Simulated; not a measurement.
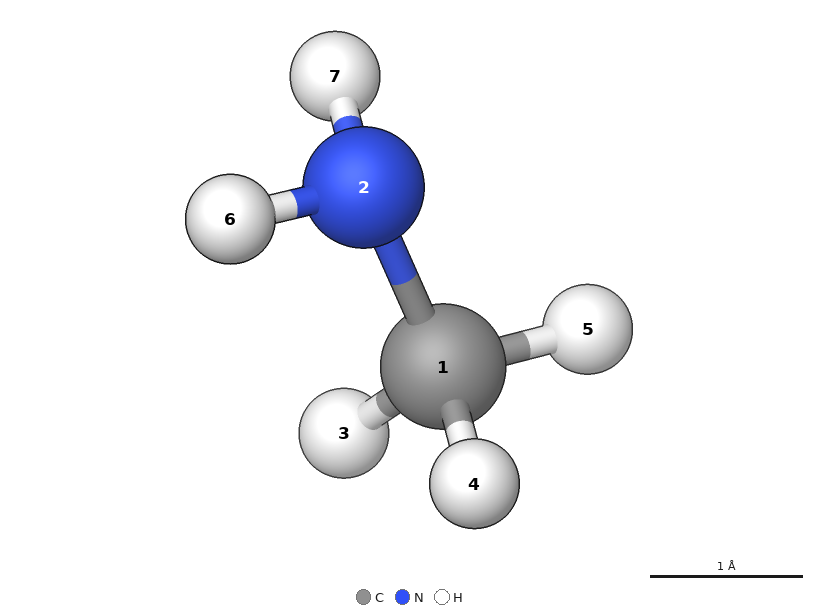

The view is orthographic, and the bar gives the scale. Computed geometry: PBE0-D4/def2-TZVP optimisation. No frequency run is at hand to confirm it as a minimum.

Write Cartesian coordinates in Å in the frame of the picture: x to the right, y up, z towards the viewer, origin at the mean of the atomic positions.

```xyz
7
CH5N
C    0.31  -0.44  -0.18
N   -0.22   0.74   0.48
H   -0.35  -0.88  -0.95
H    0.51  -1.22   0.56
H    1.26  -0.20  -0.66
H   -1.10   0.53   0.94
H   -0.41   1.47  -0.19
```

The PBE0-D4/def2-TZVP relaxation behind this (7 atoms in its input) took 3.3 s on 2 threads of Arm Neoverse V1. The host was shared, so the time is rough. The program was a development build.
